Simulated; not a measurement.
# Alloy of GaAs and GaP (4 of 32 As sites exchanged), 64 atoms

Aim: relax the alloy cell and compare the gap by PBEsol.

Method: density functional theory, PAW datasets, plane waves.

**1. The starting cell**

64 atoms (32 Ga, 28 As, 4 P); a = 11.267 Å, b = 11.267 Å, c = 11.267 Å, α = 90.00°, β = 90.00°, γ = 90.00°. All atoms were shaken off their sites by about 0.02 Å along each axis.

The runs, in order: (2) PBEsol cell relaxation at the single k point (¼, ¼, ¼), on 1 × NVIDIA H100 80GB HBM3 with 4 threads of AMD EPYC 7R13.

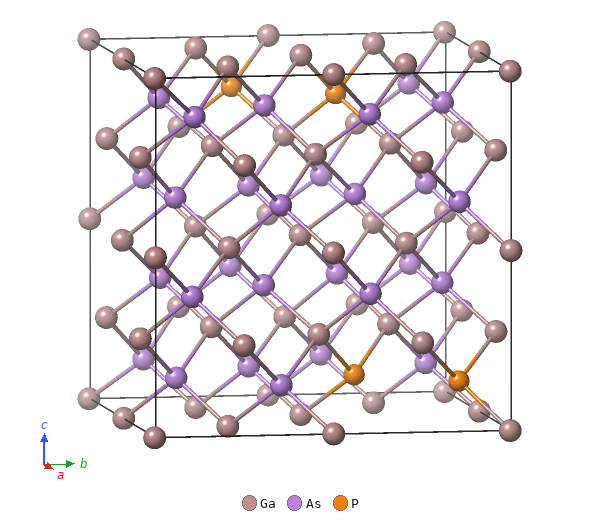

Start, viewed slightly off an axis; gallium pink, arsenic purple, phosphorus orange. Atoms on faces are repeated.

**2. Relaxing cell and atoms with PBEsol**

in.yaml

```yaml
crystal:
  lattice:
    - [11.266837, 0.000000, 0.000000]
    - [0.000000, 11.266837, 0.000000]
    - [0.000000, 0.000000, 11.266837]
  atoms:
    - { symbol: Ga, position: [0.999136, 0.996768, 0.999590] }
    - { symbol: Ga, position: [0.001212, 0.998700, 0.500808] }
    - { symbol: Ga, position: [0.000014, 0.500442, 0.000335] }
    - { symbol: Ga, position: [0.999679, 0.499698, 0.503817] }
    - { symbol: Ga, position: [0.503178, 0.001489, 0.999906] }
    - { symbol: Ga, position: [0.499204, 0.998287, 0.494836] }
    - { symbol: Ga, position: [0.498195, 0.500504, 0.999722] }
    - { symbol: Ga, position: [0.497933, 0.498470, 0.499888] }
    - { symbol: Ga, position: [0.249739, 0.250518, 0.997566] }
    - { symbol: Ga, position: [0.246844, 0.250220, 0.502008] }
    - { symbol: Ga, position: [0.250714, 0.750769, 0.000626] }
    - { symbol: Ga, position: [0.250288, 0.749673, 0.502379] }
    - { symbol: Ga, position: [0.749210, 0.248775, 0.999539] }
    - { symbol: Ga, position: [0.751642, 0.251494, 0.496842] }
    - { symbol: Ga, position: [0.747855, 0.749007, 0.996228] }
    - { symbol: Ga, position: [0.752708, 0.750256, 0.499367] }
    - { symbol: Ga, position: [0.250799, 0.999188, 0.252876] }
    - { symbol: Ga, position: [0.248931, 0.001035, 0.750684] }
    - { symbol: Ga, position: [0.248724, 0.501028, 0.245440] }
    - { symbol: Ga, position: [0.249993, 0.498390, 0.750665] }
    - { symbol: Ga, position: [0.749238, 0.002799, 0.248200] }
    - { symbol: Ga, position: [0.749906, 0.002434, 0.752634] }
    - { symbol: Ga, position: [0.747158, 0.504828, 0.249861] }
    - { symbol: Ga, position: [0.748200, 0.495581, 0.751364] }
    - { symbol: Ga, position: [0.000086, 0.248161, 0.251281] }
    - { symbol: Ga, position: [0.999280, 0.249765, 0.752082] }
    - { symbol: Ga, position: [0.002140, 0.750210, 0.248832] }
    - { symbol: Ga, position: [0.998044, 0.749125, 0.750960] }
    - { symbol: Ga, position: [0.497940, 0.248320, 0.248852] }
    - { symbol: Ga, position: [0.499596, 0.250976, 0.753000] }
    - { symbol: Ga, position: [0.500373, 0.746757, 0.247179] }
    - { symbol: Ga, position: [0.499849, 0.751958, 0.749668] }
    - { symbol: As, position: [0.125239, 0.127034, 0.120833] }
    - { symbol: As, position: [0.126305, 0.126980, 0.625851] }
    - { symbol: As, position: [0.123450, 0.625617, 0.123988] }
    - { symbol: As, position: [0.124782, 0.626655, 0.622393] }
    - { symbol: As, position: [0.627720, 0.125848, 0.123390] }
    - { symbol: As, position: [0.624522, 0.123949, 0.624906] }
    - { symbol: As, position: [0.624322, 0.629262, 0.624635] }
    - { symbol: As, position: [0.374477, 0.376394, 0.123139] }
    - { symbol: As, position: [0.376016, 0.375678, 0.626860] }
    - { symbol: As, position: [0.374780, 0.874322, 0.122654] }
    - { symbol: As, position: [0.376296, 0.874954, 0.623137] }
    - { symbol: As, position: [0.877840, 0.375451, 0.125274] }
    - { symbol: As, position: [0.875389, 0.374597, 0.625160] }
    - { symbol: As, position: [0.876647, 0.876853, 0.625362] }
    - { symbol: As, position: [0.372933, 0.127983, 0.374637] }
    - { symbol: As, position: [0.375367, 0.123427, 0.875358] }
    - { symbol: As, position: [0.376769, 0.624268, 0.376779] }
    - { symbol: As, position: [0.875477, 0.125537, 0.375539] }
    - { symbol: As, position: [0.879527, 0.130901, 0.876211] }
    - { symbol: As, position: [0.875832, 0.626747, 0.374403] }
    - { symbol: As, position: [0.875454, 0.624434, 0.874096] }
    - { symbol: As, position: [0.124863, 0.370794, 0.376035] }
    - { symbol: As, position: [0.125433, 0.876347, 0.371817] }
    - { symbol: As, position: [0.127865, 0.872331, 0.873624] }
    - { symbol: As, position: [0.622962, 0.372989, 0.375754] }
    - { symbol: As, position: [0.626869, 0.374080, 0.876347] }
    - { symbol: As, position: [0.627350, 0.873945, 0.373264] }
    - { symbol: As, position: [0.624065, 0.876247, 0.874341] }
    - { symbol: P, position: [0.623066, 0.627369, 0.121755] }
    - { symbol: P, position: [0.875750, 0.875317, 0.126590] }
    - { symbol: P, position: [0.373412, 0.621317, 0.876860] }
    - { symbol: P, position: [0.125621, 0.373742, 0.874590] }
  symmetry: { detect: false }
kpoints:
  mp_grid: { grid: [1, 1, 1], shift: [0.25, 0.25, 0.25] }
hamiltonian:
  xc: pbesol
scf:
  occupations: { method: fermi_dirac, width: 0.01 }
relax:
  f_tol: 0.03
  max_steps: 80
  escape_saddle: false
  adjacent_minimum: "off"
  cell: { fix: [shape] }
output:
  forces: true
  eigenvalues: true
  populations: true
```

The run is started by

```bash
dft run in.yaml --threads 4 --pin off --max-ram 42750MiB --runs-dir r --events-out ev --progress --plain --backend cuda --devices 0, --max-vram 37GiB
```

The program printed:

```text
Pseudopotentials: kind: paw
Functional definition: PBEsol
  exchange = pbesol_x
  correlation = pbesol_c
Crystal: 64 atoms, lattice volume = 1430.230 Å³
Basis set: ecut = 420 eV, 28017 PW (Γ), exchange–correlation on 160×160×160 points (8 copies of the dense FFT grid, shifted against one another)
Bands: 514, of which v1, the nominal top of the filled ones, is band 428 counted from 1 (427 counted from 0)
Symmetry: 1 space group operations
k-points: 1
Non-local potential: Ga, projectors of the file, l = 0: 2, l = 1: 2, l = 2: 3, l = 3: 1
Non-local potential: As, projectors of the file, l = 0: 2, l = 1: 2, l = 2: 3, l = 3: 1
Non-local potential: P, projectors of the file, l = 0: 2, l = 1: 2, l = 2: 2
PAW form: soft (Blöchl's): semilocal exchange-correlation on the pseudo side does not see the compensation charge
PAW frozen core: Ga, regenerated for the run's functional, and the local potential with it (the file was generated under x = pbe(κ = 0.804, μ = 0.2195149727645171), c = pbe(β = 0.06672455060314922))
PAW frozen core: As, regenerated for the run's functional, and the local potential with it (the file was generated under x = pbe(κ = 0.804, μ = 0.2195149727645171), c = pbe(β = 0.06672455060314922))
PAW frozen core: P, regenerated for the run's functional, and the local potential with it (the file was generated under x = pbe(κ = 0.804, μ = 0.2195149727645171), c = pbe(β = 0.06672455060314922))
PAW one-centre angular grid: Ga, 590 points (default); XC on 64 Gauss nodes
PAW one-centre angular grid: As, 590 points (default); XC on 64 Gauss nodes
PAW one-centre angular grid: P, 110 points (default); XC on 64 Gauss nodes
Initial density: superposition of atomic densities (neutral atoms: chi_scale 0, normalization atom), corrected by the library's trained network
Initial wavefunctions: pseudopotential atomic-orbital guess
Functional: x = pbesol(κ = 0.804, μ = 0.12345679012345678), c = pbesol(β = 0.046)
SCF iter   1: F=—  HF=-257527.505570 eV  |F-HF|=—  |Δ(HF+E_count)|=         —  Δρ=4.24e-3  dr2=3.45e-1  ethr=1.77e-3  ⟨swp⟩=6.0  Hψ=1878  notcnv=0  defer=10
preconditioner: auto → Resta (q_TF=auto, 2.505 Å⁻¹)  ε∞=3.7  [insulator: Δε(μ)=1.293 eV  Ē_g=14.282 eV  σ=0.010 eV  W_gap=1.00  n_scr=388 (ndim 8)  ℏωp=23.6 eV  f_vac=0.078  D(μ)=0.00/eV (n_scr^D=0)  ε∞_Penn≈3.7]
SCF iter   2: F=—  HF=-257527.377342 eV  |F-HF|=—  |Δ(HF+E_count)|=   1.28e-1  Δρ=2.16e-3  dr2=8.56e-2  ethr=4.03e-5  ⟨swp⟩=3.0  Hψ=666  notcnv=0  defer=81
SCF iter   3: F=—  HF=-257527.367249 eV  |F-HF|=—  |Δ(HF+E_count)|=   1.01e-2  Δρ=6.08e-4  dr2=8.18e-3  ethr=1.00e-5  ⟨swp⟩=3.0  Hψ=568  notcnv=0  defer=81
SCF iter   4: F=—  HF=-257527.369869 eV  |F-HF|=—  |Δ(HF+E_count)|=   2.62e-3  Δρ=2.23e-4  dr2=1.16e-3  ethr=9.56e-7  ⟨swp⟩=2.0  Hψ=866  notcnv=0  defer=81
SCF iter   5: F=—  HF=-257527.366653 eV  |F-HF|=—  |Δ(HF+E_count)|=   3.22e-3  Δρ=1.31e-4  dr2=2.09e-4  ethr=1.36e-7  ⟨swp⟩=2.0  Hψ=855  notcnv=0  defer=81
SCF iter   6: F=—  HF=-257527.366821 eV  |F-HF|=—  |Δ(HF+E_count)|=   1.68e-4  Δρ=3.40e-5  dr2=1.65e-5  ethr=2.45e-8  ⟨swp⟩=2.0  Hψ=721  notcnv=0  defer=81
SCF iter   7: F=—  HF=-257527.369005 eV  |F-HF|=—  |Δ(HF+E_count)|=   2.18e-3  Δρ=1.11e-5  dr2=1.73e-6  ethr=1.93e-9  ⟨swp⟩=2.0  Hψ=861  notcnv=0  defer=81
SCF iter   8: F=—  HF=-257527.369007 eV  |F-HF|=—  |Δ(HF+E_count)|=   1.34e-6  Δρ=2.96e-6  dr2=1.43e-7  ethr=2.02e-10  ⟨swp⟩=3.0  Hψ=919  notcnv=0  defer=81
SCF iter   9: F=-257527.369007 eV  HF=-257527.369007 eV  |F-HF|=2.11e-8  |Δ(HF+E_count)|=   1.93e-7  Δρ=1.29e-6  dr2=2.47e-8  ethr=1.17e-11  ⟨swp⟩=13.0  Hψ=3025  notcnv=0
SCF 1 converged in 9 iterations: F = -257527.369007 eV  dr2 = 2.47e-8
relax step   1: F+E_penalty+E_count = -257527.36900683 eV  Δ(F+E_penalty+E_count) = +0.000e0 eV  max|allowed force component| = 8.832e-1 eV/Å  Δτ_max = 0.0000 Å  P = +0.033 GPa  Ω = 1430.230 Å³  fix = [alpha, beta, gamma, b/a, c/a]  reactions: b/a -0.006, c/a -0.000 GPa; alpha +1.084, beta +0.974, gamma +0.653 GPa/rad  (9 SCF iters, dr2 threshold 1.00e-7 eV, accepted)
[... 13 lines left out ...]
relax step   2: F+E_penalty+E_count = -257527.98676703 eV  Δ(F+E_penalty+E_count) = -6.178e-1 eV  max|allowed force component| = 2.192e-1 eV/Å  Δτ_max = 0.0939 Å  P = +0.012 GPa  Ω = 1427.927 Å³  energy of the carried Pulay correction = +4.524e-4 eV  fix = [alpha, beta, gamma, b/a, c/a]  reactions: b/a +0.001, c/a +0.002 GPa; alpha +0.862, beta +0.830, gamma +0.759 GPa/rad  (7 SCF iters, dr2 thres [...]
[... 9 lines left out ...]
relax step   3: F+E_penalty+E_count = -257528.02061562 eV  Δ(F+E_penalty+E_count) = -3.385e-2 eV  max|allowed force component| = 1.734e-2 eV/Å  Δτ_max = 0.0360 Å  P = +0.009 GPa  Ω = 1427.897 Å³  energy of the carried Pulay correction = +4.583e-4 eV  fix = [alpha, beta, gamma, b/a, c/a]  reactions: b/a +0.000, c/a +0.003 GPa; alpha +0.785, beta +0.787, gamma +0.786 GPa/rad  (5 SCF iters, dr2 thres [...]
[... 10 lines left out ...]
relax step   4: F+E_penalty+E_count = -257528.02035805 eV  Δ(F+E_penalty+E_count) = +2.576e-4 eV  max|allowed force component| = 1.732e-2 eV/Å  Δτ_max = 0.0000 Å  P = +0.009 GPa  Ω = 1427.897 Å³  fix = [alpha, beta, gamma, b/a, c/a]  reactions: b/a +0.000, c/a +0.003 GPa; alpha +0.785, beta +0.787, gamma +0.786 GPa/rad  stress off target by 8.84e-3 GPa on what of the cell is left free  SCF on the [...]
SCF converged after 6 iterations
Free energy (F): -257528.020358 eV
Harris-Foulkes:  -257528.020358 eV  (|F-HF|=5.82e-11)
Internal energy: -257528.020358 eV  (E = F + TS)
E sigma→0 (E₀):  -257528.020358 eV
Fermi energy:    8.368052 eV
--- Per-component energies (eV) ---
  E_band       = -9118.000112
  E_kinetic    = 6886.978229
  E_local      = -120494.253965  (includes V_loc(G=0)·N_el)
  E_nonlocal   = -4943.787705
  E_hartree    = 60244.697649
  E_xc         = -4641.092013
  E_vxc        = -4323.692000  (∫ρ·V_xc dr)
  E_paw        = -114811.875975  (= ΣΔE_a)
  E_vpaw       = -6732.636044  (= ΣTr[D̂ρ^β])
  E_aug_tail   = -0.002750  (compensation charges beyond the density's cutoff)
  E_ewald      = -79823.543506
  E_core_change = 54.859678  (= ΣΔE_core)
  E_smearing   = -0.000000  (= −TS)
  E_closure    = -0.000000  (closes the sum)
  Σ components = -257528.020358   (vs F -257528.020358, Δ=0.00e0)
--- Forces (eV/Å), atoms counted from 1 ---
  atom   1  Ga     0.00177672     0.00303082     0.00047235
  atom   2  Ga    -0.00486140     0.00139791    -0.00122677
[... 12 atoms left out ...]
  atom  15  Ga    -0.00015162     0.00796992     0.00798506
[... 4 atoms left out ...]
  atom  20  Ga    -0.00068398     0.00313851    -0.01234473
[... 5 atoms left out ...]
  atom  26  Ga     0.01232860     0.00784937     0.00198270
[... 21 atoms left out ...]
  atom  48  As    -0.01347975     0.00502851    -0.00404187
[... 7 atoms left out ...]
  atom  56  As     0.00143039     0.00265945     0.01055582
[... 5 atoms left out ...]
  atom  62  P      0.00746441    -0.00599362     0.00572379
  atom  63  P      0.01731759     0.01368484    -0.00419039
  atom  64  P     -0.00659577    -0.00916279     0.01564993
  max |Σ_I F_I| component: 2.38e-6 eV/Å
--- Stress (GPa, compression-positive) ---
        0.005378      -0.786014      -0.787080
       -0.786014       0.009254      -0.785070
       -0.787080      -0.785070       0.011877
  P = ⅓ Tr σ = 0.0088 GPa (0.088 kbar)
--- Band table (eV) ---
  k-point 0: bands = [... 416 lower levels ..., "6.7378", "6.7480", "6.7812", "6.7904", "6.8147", "6.9054", "6.9165", "7.1869", "7.2020", "7.2620", "7.6942", "7.6960", "9.0340", "9.5296", "9.5396", "9.5415", "9.5470", "9.9165", "9.9362", "9.9432", "9.9973", "10.0070", "10.0405", "10.2246", ... 74 higher levels ...]
--- Relaxed structure (3 steps of the walk, 3 accepted, 1 SCFs on fresh bases) ---
  F+E_penalty+E_count = -257528.02035805 eV   max|allowed force component| = 1.732e-2 eV/Å   (the final SCF, on the basis selected at the relaxed cell)
  cell:  # Å, volume = 1427.8971 Å³
    - [11.260706437768885, -3.728926346325908e-143, -1.838985312819076e-142]
    - [-3.728926346325908e-143, 11.260706437768885, -1.4452744265696153e-142]
    - [-1.838985312819076e-142, -1.4452744265696153e-142, 11.260706437768885]
  atoms:
    - { symbol: Ga, position: [0.9967937206977281, 0.9955600227463512, 1.003054201432122] }
    - { symbol: Ga, position: [0.0003426862439867558, 1.0006184322037073, 0.5002420286760165] }
[... 62 atoms left out ...]
--- Löwdin populations: 64 sites ---
  site symbol       q [e]
     0     Ga     12.9603
     1     Ga     12.9608
[... 62 atoms left out ...]
  spilling = 0.001531 (of n_electrons = 856.000000)
```

Wall time 22 s (1 × NVIDIA H100 80GB HBM3 with 4 threads of AMD EPYC 7R13, shared host); peak host memory 1.7 GiB.

Step by step (solves on a freshly chosen basis count as rows, and their energies jump a little):

```
accepted step  energy change (eV)  largest force component (eV/Å)  SCF cycles  pressure (GPa)
            1               0.000                           0.883           9            0.03
            2              -0.618                           0.219           7            0.01
            3              -0.652                           0.017           5            0.01
            4              -0.651                           0.017           6            0.01
```

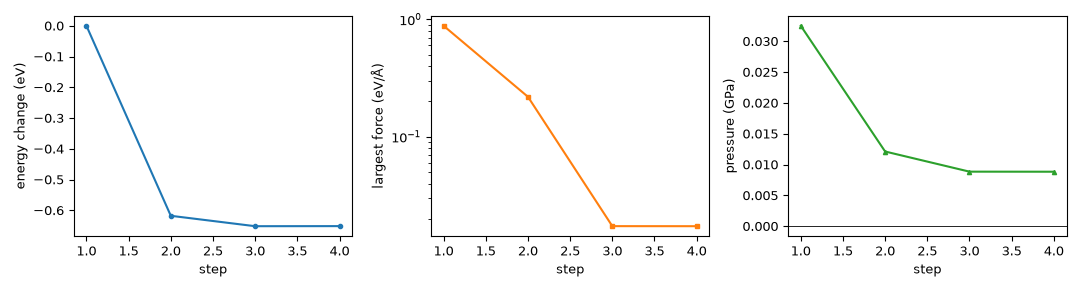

Energy, largest force component and pressure along the relaxation.

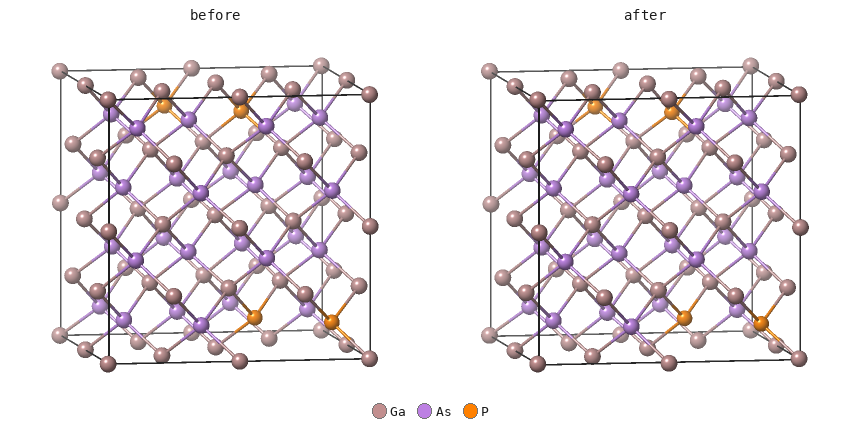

Before and after, at one scale.

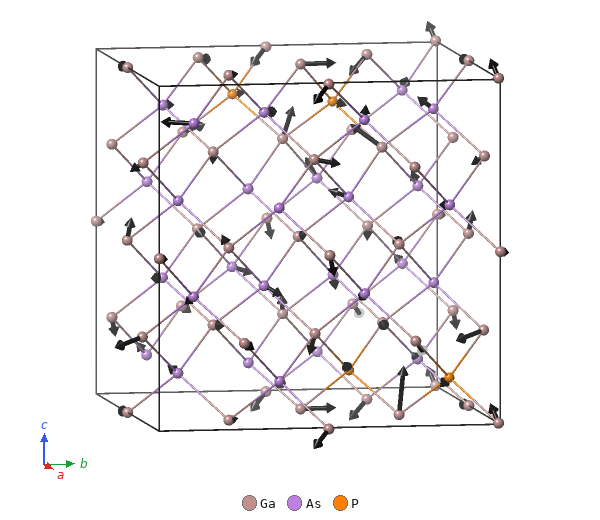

The relaxed cell; black arrows show the larger shifts of the atoms, drawn 15 times longer.

|  | before | after | change |
| --- | --- | --- | --- |
| a (Å) | 11.267 | 11.261 | -0.05 % |
| b (Å) | 11.267 | 11.261 | -0.05 % |
| c (Å) | 11.267 | 11.261 | -0.05 % |
| volume (Å³/atom) | 22.347 | 22.311 | -0.16 % |

Bond lengths by pair after relaxation (within a distance cut, which drops stretched bonds):

```
 pair  count  mean (Å)  spread (Å)  least   most
As–Ga    112     2.447       0.006  2.437  2.463
 Ga–P     16     2.379       0.005  2.372  2.387
```

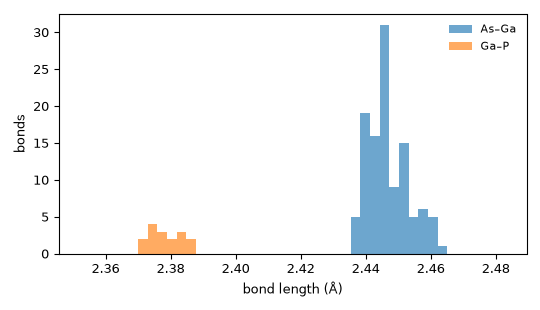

Spread of the bond lengths.

Top filled level 7.696 eV, lowest empty level 9.034 eV: 1.34 eV apart at the single k point (¼, ¼, ¼).

**3. What came out**

| level | time | top filled to lowest empty (eV) |
| --- | --- | --- |
| PBEsol, relaxation | 22 s (GPU) | 1.34 |

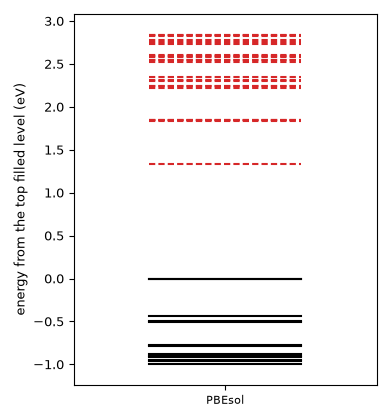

Levels near the gap by PBEsol: filled black, empty red and dashed.

```
     quantity                                                                         value
   relaxation                                              4 recorded steps, 0.65 eV gained
largest shift                                                                 0.12 Å (Ga15)
 relaxed cell  a = 11.261 Å, b = 11.261 Å, c = 11.261 Å, α = 90.00°, β = 90.00°, γ = 90.00°
   mean bonds                                                     As–Ga 2.447, Ga–P 2.379 Å
```

**What this shows.** The relaxation lowers the energy by 0.65 eV; the largest shift is 0.12 Å (Ga15), while the volume changes by -0.2 %. The mean lengths of the listed bonds run from Ga–P 2.38 Å to As–Ga 2.45 Å. Spin–orbit coupling is left out, which matters for the band edges of the heavier elements here. With one k point the spacing samples only the states that fold onto it, so it can exceed the gap over the zone.
